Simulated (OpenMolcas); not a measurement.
Multiconfigurational calculation, with input and output: Ac²⁺

- system: Ac²⁺.
- method: state-averaged SS-CASPT2, IPEA shift 0.25, imaginary shift 0.3 hartree, closed shells 6s 6p correlated, active space 1 electron in the shells 6d 7s, basis ANO-RCC-VDZP, DKH2 scalar Hamiltonian, spin-orbit coupling by RASSI with atomic mean-field integrals (OpenMolcas)

Input:
```
&GATEWAY
Coord
1

Ac 0.0 0.0 0.0
Basis=ANO-RCC-VDZP
Group=XYZ
NoMove
AngMom=0.0 0.0 0.0
AMFI
&SEWARD
&RASSCF
FileOrb=start.orb
Symmetry=1
Spin=2
nActEl=1 0 0
Inactive=21 22
Ras2=6 0
CIRoot=6 6 1
SDav=6
CIMx=300
Iter=120 100
PrWF=0.3
OrbListing=Nothing
MaxOrb=0
Atom
>>> COPY $Project.JobIph JOB001
&RASSI
NrOfJobIphs=1 6
1 2 3 4 5 6
IphNames
JOB001
EJob
SpinOrbit
DIPRint=1.0
SOCoupling=1000.0
Subsets=2
MEES
Property=10
'ANGMOM' 1 'ANGMOM' 2 'ANGMOM' 3 'MLTPL  1' 1 'MLTPL  1' 2 'MLTPL  1' 3
'AMFI' 1 'AMFI' 2 'AMFI' 3 'MLTPL  2' 6
SOProperty=3
'ANGMOM' 1 'ANGMOM' 2 'ANGMOM' 3
>>> COPY JOB001 $Project.JobIph
&CASPT2
Multistate=6 1 2 3 4 5 6
Frozen=20 19
IPEA=0.25
Imaginary=0.3
MaxIter=60
WThr=0.0 0.3 0.05
PrWF=0.5
NoMix
```

The file start.orb holds starting orbitals from an earlier step. A driver script formed the levels outside the program, from RASSI's spin-orbit matrix and the CASPT2 energies (for multi-state variants, the effective Hamiltonian), averaged over the components of each term or state. The log and the time are those of the CASPT2 step.

Hardware: 1 CPU thread, shared host.

Log (extracts):
```
--- CASPT2 ---
Orbital specifications:
      -----------------------

      Symmetry species                           1   2
                                                ag  au
      Frozen orbitals                           20  19
      Inactive orbitals                          1   3
      Active orbitals                            6   0
      Secondary orbitals                        15  20
      Deleted orbitals                           0   0
      Number of basis functions                 42  42
Type of calculation                        MS-CASPT2
      Fock operator                              state-specific
      IPEA shift                                 0.25
      Real shift                                 0.00
      Imaginary shift                            0.30
      The input orbitals will be transformed to quasi-canonical
Reference energy:      -25677.2741350163
      E2 (Non-variational):      -0.1500219655
      Shift correction:          -0.0018169948
      E2 (Variational):          -0.1518389603
      Total energy:          -25677.4259739766
      Residual norm:              0.0000000215
      Reference weight:           0.95098
      Contributions to the CASPT2 correlation energy
      Active & Virtual Only:         -0.0000000001
      One Inactive Excited:          -0.0211673057
      Two Inactive Excited:          -0.1288546597
Reference energy:      -25677.2532881313
      E2 (Non-variational):      -0.1507210612
      Shift correction:          -0.0018895290
      E2 (Variational):          -0.1526105902
      Total energy:          -25677.4058987215
      Residual norm:              0.0000000805
      Reference weight:           0.95035
      Contributions to the CASPT2 correlation energy
      Active & Virtual Only:         -0.0000000000
      One Inactive Excited:          -0.0288108181
      Two Inactive Excited:          -0.1219102430
::    CASPT2 Root  1     Total energy: -25677.42597398
::    CASPT2 Root  2     Total energy: -25677.40589872
::    CASPT2 Root  3     Total energy: -25677.40589807
::    CASPT2 Root  4     Total energy: -25677.40589862
::    CASPT2 Root  5     Total energy: -25677.40589794
::    CASPT2 Root  6     Total energy: -25677.40591188
::    MS-CASPT2 Root  1     Total energy: -25677.42597407
::    MS-CASPT2 Root  2     Total energy: -25677.40591231
::    MS-CASPT2 Root  3     Total energy: -25677.40589953
::    MS-CASPT2 Root  4     Total energy: -25677.40589828
::    MS-CASPT2 Root  5     Total energy: -25677.40589782
::    MS-CASPT2 Root  6     Total energy: -25677.40589721
```

Spin-orbit levels, grouped by J and assigned:

```csv
Configuration,Level,E (cm⁻¹),LS purity (%),Landé g
7s,²S₁/₂,0,100,2.002
6d,²D₃/₂,"2,149",100,0.800
6d,²D₅/₂,"5,910",100,1.200
```

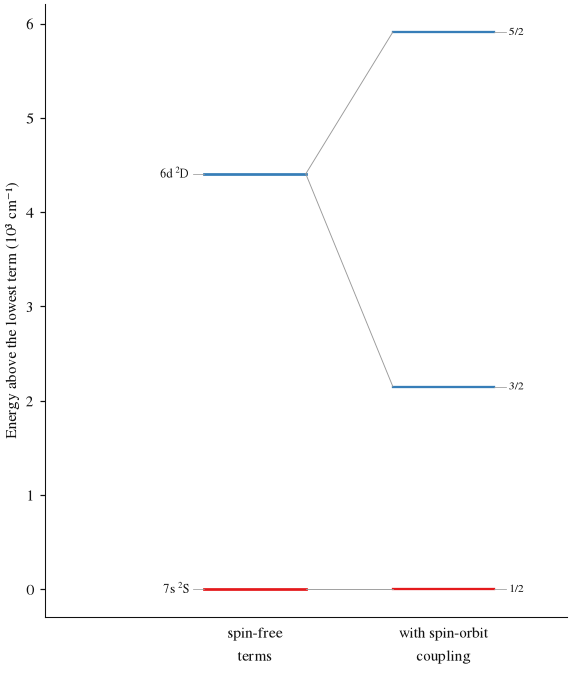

**Figure 1.** Terms of Ac²⁺ without and with spin-orbit coupling; numbers at the right are J. 7s ²S (at 0) gives the one level J = 1/2; 6d ²D (at 4,410 cm⁻¹) splits over 3,760 cm⁻¹ into J = 3/2, 5/2 from the bottom up (normal). The ground level lies 0 below the lowest term.

Summary:

- outcome: converged
- lowest level: 7s ²S₁/₂
- first excited level: 6d ²D₃/₂, 2,149 cm⁻¹ (measured: 801)
- energy of the lowest spin-free term: −25677.42597 hartree
- energy of the lowest spin-orbit level: −25677.42597 hartree
- CASPT2 correlation energy: −0.1518 hartree
- largest spread among components of a term: 3.1 cm⁻¹
- lowest reference weight: 0.950
- wall time: 1.6 s

Notes:

Against measured levels the run misses widely: 6d1 2D J = 5/2 comes out at 5,910 cm⁻¹ where 4,204 cm⁻¹ is measured. The run is of multi-state type; this report uses its single-state energies.
